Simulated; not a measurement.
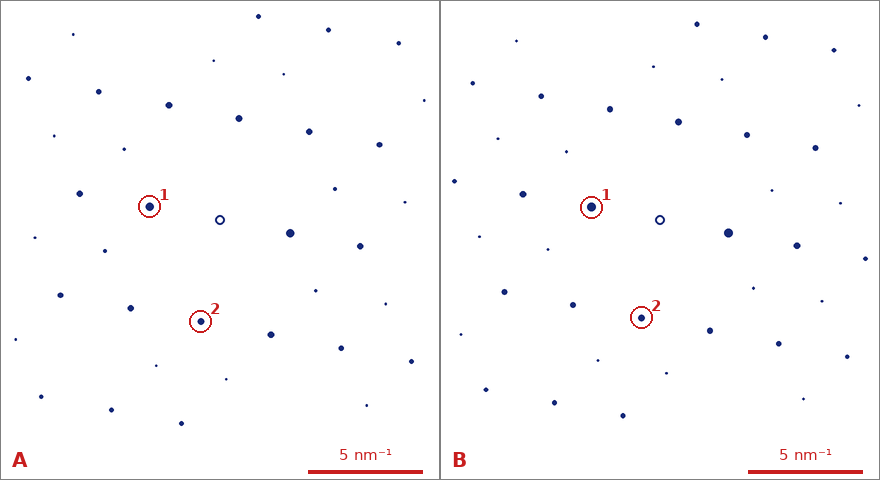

Kinematic electron diffraction patterns (120 kV, B = 0.5 Å², same scale) along [001] of the run's own cell, for the start and the end of one relaxation of MnH3 with the program, DFT PBE, scalar-relativistic, plane waves, PAW. k mesh 12×12×12. The start is a generated model structure, and the relaxation ends in the nearest stationary point of its symmetry, not necessarily the ground state. Spot 1 is -1 -1 0 and spot 2 is 1 -1 0 in both.

Start structure:

```
Mn H
1.0
     2.27112    1.31123    3.82203
    -2.27112    1.31123    3.82203
     0.00000   -2.62247    3.82203
Mn H
2 6
Direct
  0.50000 0.50000 0.50000
  0.00000 0.00000 0.00000
  0.17750 0.32250 0.75000
  0.75000 0.17750 0.32250
  0.32250 0.75000 0.17750
  0.82250 0.67750 0.25000
  0.25000 0.82250 0.67750
  0.67750 0.25000 0.82250
```

Q: Which pattern belongs to the start structure, and which to the relaxed one?

A: B is the start: its cell gives d(1) = 3.244 Å, d(2) = 2.271 Å and an angle of 90.0°. A is the relaxed structure, with d(1) = 3.167 Å (-2.4 %), d(2) = 2.186 Å (-3.7 %) and 90.0°.

Q: Summarise the relaxation behind the change.

A: The volume changed by -6.7 % to 7.97 Å³ an atom; with the mean shift removed, the atoms moved by up to 0.29 Å relative to the cell (H most); the space group stayed R-3c (No. 167); the free energy fell by 16 meV an atom. Relaxed cell: a = 4.604 Å, b = 4.604 Å, c = 4.604 Å, α = 56.70°, β = 56.70°, γ = 56.70°.

Timing: the PBE cell relaxation behind this (8 atoms in its input) took 17 min of wall time on one thread of Intel Xeon Platinum 8259CL (Skylake/Cascade Lake), with a peak memory of 0.83 GiB. Launch command: `dft run input.yaml --threads 1 --pin off --max-ram 2560MiB --backend cpu --events-out ev --progress --plain --runs-dir out`. The host was shared, so the time is rough. The program was a development build.
